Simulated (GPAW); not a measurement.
## Ti chain with a C atom bridging one bond: current against bias, fitted and tested on a withheld row

System: Ti chain with a C atom bridging one bond, 14 Ti and 1 C in the cell. Cell as run: a = 9.000, b = 9.000, c = 32.400 Å, angles 90.0, 90.0, 90.0°, 15 atoms. From the study “Ballistic transport through a Ti chain with a C atom bridging one bond, cheap and dear”.

Method: GPAW LCAO, PAW setups; Landauer transmission from Green's functions with principal layers (ASE), zero bias; GPAW LCAO, PAW setups; Landauer transmission from Green's functions with principal layers (ASE), zero bias (GPAW 26.7.0). Settings shared by all rows: DZP basis, PBE, grid spacing 0.2 Å, smearing width 0.1 eV, energies (-3, 3, 0.075) eV, broadening 0.0001 eV, 1×1×3 SCF mesh, 10 k-points along the leads, period 11.5 Å, temperature 300 K. The geometry was built from estimated bond lengths and not relaxed, so the numbers describe this model structure. The run had no spin polarisation, so a magnetic state, which chains and small molecules with open shells often have, wasn't tested. The currents use the zero-bias T(E) throughout, which holds only while the bias is small against the distance to the nearest feature. Within about eight thermal energies of the Fermi level ln T(E) bends sharply from one computed energy to the next, or the lead's channel count changes, so the thermal averages, above all the thermopower, rest on an interpolation that may be rough.

Current through one cell, from the zero-bias transmission. not self-consistent under bias; the bias window is split evenly.

Computed values, one withheld:

```tsv
bias (V)	current (μA)
0.1	18.5
0.2	37.5
0.5	98.0
1	203.6
1.5	?
2	399.5
```

Fit the rows given and predict the current at bias = 1.5 V.

**Law.** With a transmission fixed at zero bias and a window split evenly, the current is odd in the bias: the first term is the conductance and the next ones follow the change of the transmission across the window. In symbols, I = c1 V + c3 V³ + c5 V⁵, with current in μA.

**Fit.** Least squares on 5 rows gives c1 = 190.928, c3 = 16.276 and c5 = -3.5177.

```tsv
bias (V)	computed	fit	computed − fit
0.1	18.5	19.11	-0.61
0.2	37.5	38.31	-0.81
0.5	98.0	97.39	0.61
1	203.6	203.69	-0.09
2	399.5	399.50	0.00
```

In this fit the linear term is a conductance of 2.46 G₀ (G₀ = 77.48 μS).

**Prediction.** At bias = 1.5 V the law predicts 314.61 μA. The computed value is 314.6 μA, within one unit of its last digit of the prediction. The row lies between fitted rows, so this is an interpolation. The miss is of the size of the rounding of the printed values.

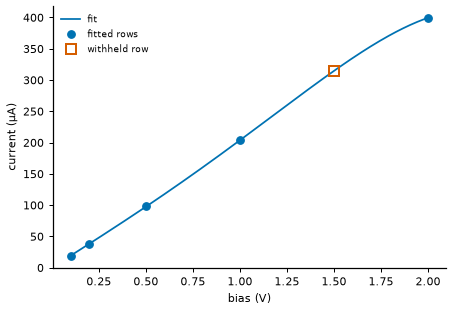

The rows, the fitted law and the withheld row.

Run time: 5.7 min on 1 thread of Arm Neoverse N1, shared host (GPAW, transmission, PBE, LCAO, Ti14C, 15 atoms, k-mesh 1×1×3, basis dzp, transverse mesh 1×1).

[Logs are printed without paths, hosts, clocks, repeated set-up lines and the standing remarks that a program may print on its own settings, such as how far it seeks lower states.]

[Hosts, paths, dates, database ids (printed as entryN), source tags and the programs' standing remarks are cut or masked in the printed files.]
